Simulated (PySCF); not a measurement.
**Geometry relaxation of CHF$_{3}$ (charge +1) (part 1 of 2)**

The run: geometry relaxation of CHF$_{3}$, charge +1, multiplicity 2. Method and program: HF/6-31G*, UHF (PySCF 2.14.0).

The atoms were displaced at random from an optimised geometry. The geometry is that of the parent species in another charge or spin state. Figures and captions count atoms from 1; the log counts them from 0 in places.

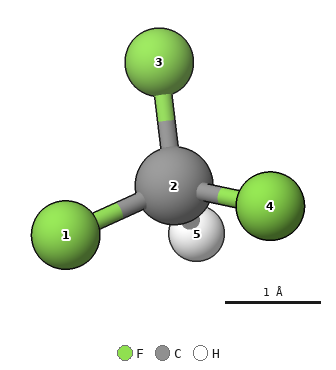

Fig. 1: The structure as given in the input (ball-and-stick view, seen at a tilt; atoms are numbered from 1 in the order of the input).

### Input file (input.py)
```python
from pyscf import gto, symm
from pyscf.hessian import thermo
from pyscf.geomopt.geometric_solver import kernel as optimise

mol = gto.M(
    atom='mol.xyz',
    verbose=3,
    charge=1,
    max_memory=1860,
    basis='6-31g*',
    spin=1,
)

calc0 = mol.UHF()
calc0.conv_tol = 1e-10
calc0 = calc0.newton()
converged, mol_eq = optimise(calc0, maxsteps=80)
print('converged:', converged)
print(mol_eq.tostring())

calc0.reset(mol_eq)
mol = mol_eq
calc0.kernel()
etot = calc0.e_tot
print(f'total energy: {etot:.8f} hartree')
hess = calc0.Hessian().kernel()
modes = thermo.harmonic_analysis(mol, hess)
thermo.dump_normal_mode(mol, modes)
symm.geom.TOLERANCE = 1e-3  # for the symmetry number
th = thermo.thermo(calc0, modes['freq_au'], 298.15, 101325)
thermo.dump_thermo(mol, th)
```

### File mol.xyz
```
5
CHF3
F     -0.677707    -0.320422     1.097468
C      0.023870     0.056184     0.004871
F      1.023573    -0.783860    -0.162259
F     -0.791370    -0.024514    -1.089198
H      0.356985     1.088965     0.131156
```

Launched with:
```bash
OMP_NUM_THREADS=1 python input.py
```

### Log
```
#|     Arguments passed to driver run_optimizer():      |#
customengine              <pyscf.geomopt.geometric_solver.PySCFEngine object>
maxiter                   80
----------------------------------------------------------
Custom engine selected.
Bonds will be generated from interatomic distances less than 1.20 times sum of covalent radii
15 internal coordinates being used (instead of 15 Cartesians)
Internal coordinate system (atoms numbered from 1):
Distance 1-2
Distance 2-3
Distance 2-4
Distance 2-5
Angle 1-2-3
Angle 1-2-4
Angle 1-2-5
Angle 3-2-4
Angle 3-2-5
Angle 4-2-5
Translation-X 1-5
Translation-Y 1-5
Translation-Z 1-5
Rotation-A 1-5
Rotation-B 1-5
Rotation-C 1-5
<class 'geometric.internal.Distance'> : 4
<class 'geometric.internal.Angle'> : 6
<class 'geometric.internal.TranslationX'> : 1
<class 'geometric.internal.TranslationY'> : 1
<class 'geometric.internal.TranslationZ'> : 1
<class 'geometric.internal.RotationA'> : 1
<class 'geometric.internal.RotationB'> : 1
<class 'geometric.internal.RotationC'> : 1
> ===== Optimization Info: ====
> Job type: Energy minimization
> Maximum number of optimization cycles: 80
> Initial / maximum trust radius (Angstrom): 0.100 / 0.300
> Convergence Criteria:
> Will converge when all 5 criteria are reached:
>  |Delta-E| < 1.00e-06
>  RMS-Grad  < 3.00e-04
>  Max-Grad  < 4.50e-04
>  RMS-Disp  < 1.20e-03
>  Max-Disp  < 1.80e-03
> === End Optimization Info ===

Geometry optimization cycle 1
Cartesian coordinates (Angstrom)
 Atom        New coordinates             dX        dY        dZ
   F  -0.677707  -0.320422   1.097468    0.000000  0.000000  0.000000
   C   0.023870   0.056184   0.004871    0.000000  0.000000  0.000000
   F   1.023573  -0.783860  -0.162259    0.000000  0.000000  0.000000
   F  -0.791370  -0.024514  -1.089198    0.000000  0.000000  0.000000
   H   0.356985   1.088965   0.131156    0.000000  0.000000  0.000000

WARN: Mole.unit (angstrom) is changed to Bohr

WARN: HOMO -0.454881644320154 >= LUMO -0.454881644320154

converged SCF energy = -336.239234426243  <S^2> = 0.75774557  2S+1 = 2.0077306
--------------- SecondOrderUHF_Scanner gradients ---------------
         x                y                z
0 F    -0.0196920542    -0.0190552041     0.0655995350
1 C    -0.0720995661     0.0535911838    -0.1536658329
2 F     0.0380087290    -0.0291803312     0.0106951659
3 F     0.0429278906    -0.0007147804     0.0556496129
4 H     0.0108550008    -0.0046408681     0.0217215191
----------------------------------------------
cycle 1: E = -336.239234426  dE = -336.239  norm(grad) = 0.211423
Step    0 : Gradient = 9.455e-02/1.780e-01 (rms/max) Energy = -336.2392344262
Hessian Eigenvalues: 5.00000e-02 5.00000e-02 5.00000e-02 ... 5.15984e-01 5.46053e-01 6.28269e-01

Geometry optimization cycle 2
Cartesian coordinates (Angstrom)
 Atom        New coordinates             dX        dY        dZ
   F  -0.701902  -0.333210   1.053620   -0.024195 -0.012788 -0.043848
   C   0.080862   0.037591   0.103668    0.056992 -0.018593  0.098797
   F   1.010006  -0.790728  -0.184100   -0.013567 -0.006868 -0.021841
   F  -0.775980   0.002774  -1.051513    0.015390  0.027288  0.037685
   H   0.322365   1.099926   0.060362   -0.034620  0.010961 -0.070794
converged SCF energy = -336.266243975352  <S^2> = 0.75536056  2S+1 = 2.0053534
--------------- SecondOrderUHF_Scanner gradients ---------------
         x                y                z
0 F    -0.0193736169    -0.0060745795     0.0148079780
1 C    -0.0399149801     0.0133395363    -0.0723130947
2 F     0.0119888525    -0.0126959067    -0.0085764162
3 F     0.0493609849     0.0008430953     0.0684525492
4 H    -0.0020612404     0.0045878545    -0.0023710163
----------------------------------------------
cycle 2: E = -336.266243975  dE = -0.0270095  norm(grad) = 0.123143
Step    1 : Displace = 7.137e-02/1.156e-01 (rms/max) Trust = 1.000e-01 (=) Grad = 5.507e-02/8.440e-02 (rms/max) E (change) = -336.2662439754 (-2.701e-02) Quality = 1.368
Hessian Eigenvalues: 5.00000e-02 5.00000e-02 5.00000e-02 ... 3.81012e-01 5.98057e-01 6.66885e-01

Geometry optimization cycle 3
Cartesian coordinates (Angstrom)
 Atom        New coordinates             dX        dY        dZ
   F  -0.654348  -0.335434   1.034294    0.047554 -0.002224 -0.019326
   C   0.110825   0.021443   0.172127    0.029963 -0.016148  0.068458
   F   0.996321  -0.770706  -0.140736   -0.013685  0.020022  0.043364
   F  -0.834822   0.026995  -1.131529   -0.058842  0.024221 -0.080017
   H   0.317375   1.074055   0.047883   -0.004990 -0.025871 -0.012479
converged SCF energy = -336.286292252002  <S^2> = 0.75457092  2S+1 = 2.0045657
--------------- SecondOrderUHF_Scanner gradients ---------------
         x                y                z
0 F     0.0374321168     0.0185968753    -0.0442797976
1 C    -0.0535761963    -0.0441364136    -0.0117805674
2 F    -0.0201641415     0.0212769849     0.0078957956
3 F     0.0375936929     0.0034905944     0.0530202534
4 H    -0.0012854718     0.0007719590    -0.0048556841
----------------------------------------------
cycle 3: E = -336.286292252  dE = -0.0200483  norm(grad) = 0.117682
Step    2 : Displace = 6.670e-02/1.026e-01 (rms/max) Trust = 1.414e-01 (+) Grad = 5.263e-02/7.041e-02 (rms/max) E (change) = -336.2862922520 (-2.005e-02) Quality = 1.263
Hessian Eigenvalues: 5.00000e-02 5.00000e-02 5.00000e-02 ... 3.80535e-01 6.04779e-01 9.18360e-01

Geometry optimization cycle 4
Cartesian coordinates (Angstrom)
 Atom        New coordinates             dX        dY        dZ
   F  -0.650225  -0.345341   1.059294    0.004123 -0.009906  0.025000
   C   0.169215   0.031500   0.254285    0.058391  0.010057  0.082158
   F   0.998386  -0.769577  -0.132269    0.002065  0.001129  0.008468
   F  -0.900968   0.030424  -1.239774   -0.066146  0.003429 -0.108245
   H   0.318943   1.069347   0.040502    0.001568 -0.004708 -0.007381
converged SCF energy = -336.306999198521  <S^2> = 0.75390149  2S+1 = 2.0038977
--------------- SecondOrderUHF_Scanner gradients ---------------
         x                y                z
0 F     0.0217886183     0.0098807010    -0.0234338543
1 C    -0.0281565723    -0.0330441196    -0.0074310344
2 F    -0.0172777949     0.0204133837     0.0063927185
3 F     0.0270514242     0.0058814517     0.0357705667
4 H    -0.0034056754    -0.0031314169    -0.0112983964
----------------------------------------------
cycle 4: E = -336.306999199  dE = -0.0207069  norm(grad) = 0.0775403
Step    3 : Displace = 7.379e-02/1.270e-01 (rms/max) Trust = 2.000e-01 (+) Grad = 3.468e-02/4.523e-02 (rms/max) E (change) = -336.3069991985 (-2.071e-02) Quality = 1.554
Hessian Eigenvalues: 4.46620e-02 5.00000e-02 5.00000e-02 ... 3.59349e-01 6.18121e-01 7.68109e-01

Geometry optimization cycle 5
Cartesian coordinates (Angstrom)
 Atom        New coordinates             dX        dY        dZ
   F  -0.635279  -0.320991   1.068355    0.014946  0.024349  0.009061
   C   0.260569   0.061598   0.357375    0.091354  0.030098  0.103091
   F   1.002202  -0.763704  -0.130743    0.003816  0.005873  0.001525
   F  -1.071403  -0.055412  -1.459616   -0.170435 -0.085837 -0.219842
   H   0.379263   1.094863   0.146667    0.060320  0.025516  0.106165
converged SCF energy = -336.324096194922  <S^2> = 0.75319552  2S+1 = 2.003193
--------------- SecondOrderUHF_Scanner gradients ---------------
         x                y                z
0 F     0.0128625534     0.0079773349    -0.0194628375
1 C     0.0002561597    -0.0044187936     0.0133518604
2 F    -0.0133210109     0.0096977728    -0.0002742527
3 F     0.0061458590    -0.0005102277     0.0084497316
4 H    -0.0059435613    -0.0127460864    -0.0020645018
----------------------------------------------
cycle 5: E = -336.324096195  dE = -0.017097  norm(grad) = 0.0372666
Step    4 : Displace = 1.554e-01/2.875e-01 (rms/max) Trust = 2.828e-01 (+) Grad = 1.667e-02/2.466e-02 (rms/max) E (change) = -336.3240961949 (-1.710e-02) Quality = 0.956
Hessian Eigenvalues: 4.54496e-02 5.00000e-02 5.00000e-02 ... 3.49914e-01 6.17455e-01 7.33285e-01

Geometry optimization cycle 6
Cartesian coordinates (Angstrom)
 Atom        New coordinates             dX        dY        dZ
   F  -0.624038  -0.318692   1.117912    0.011241  0.002299  0.049557
   C   0.233645   0.053678   0.318322   -0.026924 -0.007920 -0.039054
   F   1.046355  -0.762604  -0.098121    0.044153  0.001100  0.032622
   F  -1.148684  -0.067896  -1.557269   -0.077281 -0.012483 -0.097653
   H   0.428073   1.111868   0.201194    0.048810  0.017005  0.054527
converged SCF energy = -336.323877870472  <S^2> = 0.75331039  2S+1 = 2.0033077
--------------- SecondOrderUHF_Scanner gradients ---------------
         x                y                z
0 F    -0.0055732755     0.0012429730     0.0180110166
1 C    -0.0171798521    -0.0037222065    -0.0322367897
2 F     0.0137035258    -0.0007518857     0.0029183394
3 F     0.0011013545    -0.0001363464     0.0014477888
4 H     0.0079482473     0.0033674656     0.0098596448
----------------------------------------------
cycle 6: E = -336.32387787  dE = 0.000218324  norm(grad) = 0.0455756
Step    5 : Displace = 7.645e-02/1.252e-01 (rms/max) Trust = 3.000e-01 (+) Grad = 2.038e-02/3.672e-02 (rms/max) E (change) = -336.3238778705 (+2.183e-04) Quality = -0.053
Hessian Eigenvalues: 3.88937e-02 5.00000e-02 5.00000e-02 ... 6.11772e-01 6.20199e-01 7.68496e-01

Geometry optimization cycle 7
Cartesian coordinates (Angstrom)
 Atom        New coordinates             dX        dY        dZ
   F  -0.621307  -0.330596   1.103886    0.002732 -0.011904 -0.014026
   C   0.260014   0.061140   0.354251    0.026369  0.007462  0.035930
   F   1.029904  -0.769877  -0.098076   -0.016451 -0.007273  0.000045
   F  -1.148109  -0.062772  -1.558031    0.000574  0.005124 -0.000763
   H   0.414850   1.118458   0.180007   -0.013223  0.006590 -0.021187
converged SCF energy = -336.326661863357  <S^2> = 0.75318705  2S+1 = 2.0031845
--------------- SecondOrderUHF_Scanner gradients ---------------
         x                y                z
0 F    -0.0007842558    -0.0014242010     0.0031585526
1 C    -0.0043789037    -0.0018749091    -0.0084942592
2 F     0.0010769563    -0.0007119436     0.0014039637
3 F     0.0016585174    -0.0002850819     0.0022877242
4 H     0.0024276857     0.0042961356     0.0016440187
----------------------------------------------
cycle 7: E = -336.326661863  dE = -0.00278399  norm(grad) = 0.0120921
Step    6 : Displace = 2.610e-02/4.519e-02 (rms/max) Trust = 3.823e-02 (-) Grad = 5.408e-03/9.739e-03 (rms/max) E (change) = -336.3266618634 (-2.784e-03) Quality = 1.299
Hessian Eigenvalues: 3.39718e-02 5.00000e-02 5.00000e-02 ... 5.30632e-01 6.19550e-01 7.58497e-01

Geometry optimization cycle 8
Cartesian coordinates (Angstrom)
 Atom        New coordinates             dX        dY        dZ
   F  -0.619596  -0.328241   1.104491    0.001711  0.002355  0.000605
   C   0.276829   0.061193   0.377790    0.016816  0.000053  0.023538
   F   1.032324  -0.768616  -0.096441    0.002420  0.001261  0.001635
   F  -1.164491  -0.058891  -1.580836   -0.016382  0.003881 -0.022805
   H   0.410285   1.110908   0.177034   -0.004565 -0.007549 -0.002974
converged SCF energy = -336.327004470136  <S^2> = 0.75311868  2S+1 = 2.0031163
--------------- SecondOrderUHF_Scanner gradients ---------------
         x                y                z
0 F    -0.0002224780     0.0006753170    -0.0023446249
1 C     0.0014947641    -0.0008072194     0.0030056600
2 F    -0.0016418143     0.0007494256    -0.0014173880
3 F     0.0012592897    -0.0003082258     0.0017798634
4 H    -0.0008897615    -0.0003092974    -0.0010235105
----------------------------------------------
cycle 8: E = -336.32700447  dE = -0.000342607  norm(grad) = 0.00547472
Step    7 : Displace = 1.868e-02/2.890e-02 (rms/max) Trust = 5.406e-02 (+) Grad = 2.448e-03/3.453e-03 (rms/max) E (change) = -336.3270044701 (-3.426e-04) Quality = 0.926
Hessian Eigenvalues: 2.30655e-02 5.00000e-02 5.00000e-02 ... 6.16943e-01 7.22463e-01 9.11807e-01

Geometry optimization cycle 9
Cartesian coordinates (Angstrom)
 Atom        New coordinates             dX        dY        dZ
   F  -0.613995  -0.329293   1.110691    0.005601 -0.001052  0.006200
   C   0.278503   0.061162   0.379752    0.001673 -0.000031  0.001963
   F   1.037174  -0.769121  -0.087983    0.004850 -0.000504  0.008458
   F  -1.180385  -0.057353  -1.602266   -0.015894  0.001538 -0.021430
   H   0.414054   1.110958   0.181843    0.003769  0.000049  0.004809
converged SCF energy = -336.327140603474  <S^2> = 0.75310729  2S+1 = 2.0031049
--------------- SecondOrderUHF_Scanner gradients ---------------
         x                y                z
0 F     0.0005850489     0.0002307591    -0.0015356776
1 C     0.0003030043    -0.0000914674     0.0007356637
2 F    -0.0013822264     0.0005829550    -0.0001811886
3 F     0.0007373888    -0.0002753582     0.0010696578
4 H    -0.0002432157    -0.0004468886    -0.0000884553
----------------------------------------------
cycle 9: E = -336.327140603  dE = -0.000136133  norm(grad) = 0.00277648
Step    8 : Displace = 1.359e-02/2.668e-02 (rms/max) Trust = 7.645e-02 (+) Grad = 1.242e-03/1.659e-03 (rms/max) E (change) = -336.3271406035 (-1.361e-04) Quality = 1.507
Hessian Eigenvalues: 1.26050e-02 5.00000e-02 5.00000e-02 ... 6.16598e-01 7.35588e-01 7.76608e-01

Geometry optimization cycle 10
Cartesian coordinates (Angstrom)
 Atom        New coordinates             dX        dY        dZ
   F  -0.607348  -0.330399   1.121136    0.006647 -0.001106  0.010445
   C   0.283901   0.059492   0.387316    0.005398 -0.001670  0.007564
   F   1.046362  -0.770394  -0.076471    0.009188 -0.001273  0.011512
   F  -1.204880  -0.052309  -1.635887   -0.024495  0.005045 -0.033621
   H   0.417316   1.109962   0.185944    0.003262 -0.000996  0.004101
converged SCF energy = -336.327225050176  <S^2> = 0.75308082  2S+1 = 2.0030785
--------------- SecondOrderUHF_Scanner gradients ---------------
         x                y                z
0 F    -0.0001756611    -0.0000129683    -0.0001141015
1 C    -0.0001281116     0.0001573459    -0.0000127321
2 F     0.0000182512    -0.0001852246    -0.0002793987
3 F     0.0000979586    -0.0002241679     0.0001949122
4 H     0.0001875628     0.0002650149     0.0002113201
----------------------------------------------
cycle 10: E = -336.32722505  dE = -8.44467e-05  norm(grad) = 0.000667823
Step    9 : Displace = 2.117e-02/4.168e-02 (rms/max) Trust = 1.081e-01 (+) Grad = 2.987e-04/3.874e-04 (rms/max) E (change) = -336.3272250502 (-8.445e-05) Quality = 1.165
Hessian Eigenvalues: 1.02418e-02 5.00000e-02 5.00000e-02 ... 6.18563e-01 7.54299e-01 7.73355e-01

Geometry optimization cycle 11
Cartesian coordinates (Angstrom)
 Atom        New coordinates             dX        dY        dZ
   F  -0.604589  -0.331225   1.124737    0.002759 -0.000826  0.003601
   C   0.285598   0.058546   0.389814    0.001698 -0.000946  0.002499
   F   1.049247  -0.770983  -0.071944    0.002884 -0.000589  0.004527
   F  -1.211283  -0.048215  -1.645433   -0.006403  0.004093 -0.009547
   H   0.416378   1.108230   0.184864   -0.000938 -0.001732 -0.001080
converged SCF energy = -336.327233535631  <S^2> = 0.75307286  2S+1 = 2.0030705
--------------- SecondOrderUHF_Scanner gradients ---------------
         x                y                z
0 F     0.0000138801    -0.0000057641    -0.0001699108
1 C     0.0000303114     0.0002485819    -0.0000261898
2 F    -0.0001653634     0.0000297136    -0.0000636103
3 F    -0.0000447165    -0.0001958133    -0.0000043175
4 H     0.0001658883    -0.0000767180     0.0002640284
----------------------------------------------
cycle 11: E = -336.327233536  dE = -8.48546e-06  norm(grad) = 0.000517923
Step   10 : Displace = 6.516e-03/1.185e-02 (rms/max) Trust = 1.529e-01 (+) Grad = 2.316e-04/3.211e-04 (rms/max) E (change) = -336.3272335356 (-8.485e-06) Quality = 1.351
Hessian Eigenvalues: 9.30360e-03 5.00000e-02 5.00000e-02 ... 6.20299e-01 7.53539e-01 7.90320e-01

Geometry optimization cycle 12
Cartesian coordinates (Angstrom)
 Atom        New coordinates             dX        dY        dZ
   F  -0.602453  -0.332261   1.128011    0.002136 -0.001036  0.003274
   C   0.286309   0.057100   0.391122    0.000710 -0.001446  0.001308
   F   1.051889  -0.772113  -0.068168    0.002643 -0.001130  0.003776
   F  -1.214158  -0.042721  -1.650667   -0.002875  0.005494 -0.005234
   H   0.413764   1.106348   0.181740   -0.002614 -0.001882 -0.003125
converged SCF energy = -336.327238818365  <S^2> = 0.75306929  2S+1 = 2.0030669
--------------- SecondOrderUHF_Scanner gradients ---------------
         x                y                z
0 F    -0.0000291411     0.0000126314    -0.0000755778
1 C     0.0000166582     0.0002423549     0.0000318305
2 F    -0.0000157693    -0.0000473420    -0.0000900380
3 F    -0.0001113816    -0.0001575436    -0.0001036812
4 H     0.0001396339    -0.0000501006     0.0002374664
----------------------------------------------
cycle 12: E = -336.327238818  dE = -5.28273e-06  norm(grad) = 0.000451351
Step   11 : Displace = 5.015e-03/7.196e-03 (rms/max) Trust = 2.162e-01 (+) Grad = 2.019e-04/2.800e-04 (rms/max) E (change) = -336.3272388184 (-5.283e-06) Quality = 1.536
Hessian Eigenvalues: 1.06914e-02 4.67402e-02 5.00000e-02 ... 6.22521e-01 7.65786e-01 7.88680e-01

Geometry optimization cycle 13
Cartesian coordinates (Angstrom)
 Atom        New coordinates             dX        dY        dZ
   F  -0.599368  -0.334325   1.132802    0.003085 -0.002064  0.004792
   C   0.286369   0.054400   0.391910    0.000061 -0.002700  0.000788
   F   1.055488  -0.774154  -0.062562    0.003599 -0.002041  0.005606
   F  -1.214861  -0.032190  -1.654364   -0.000703  0.010531 -0.003697
   H   0.407722   1.102622   0.174251   -0.006041 -0.003725 -0.007489
converged SCF energy = -336.32724581537  <S^2> = 0.75306808  2S+1 = 2.0030657
```

The PySCF run behind this (5 atoms in its input) took 47 s of wall time on one thread of Arm Neoverse V1. The host was shared with other jobs.
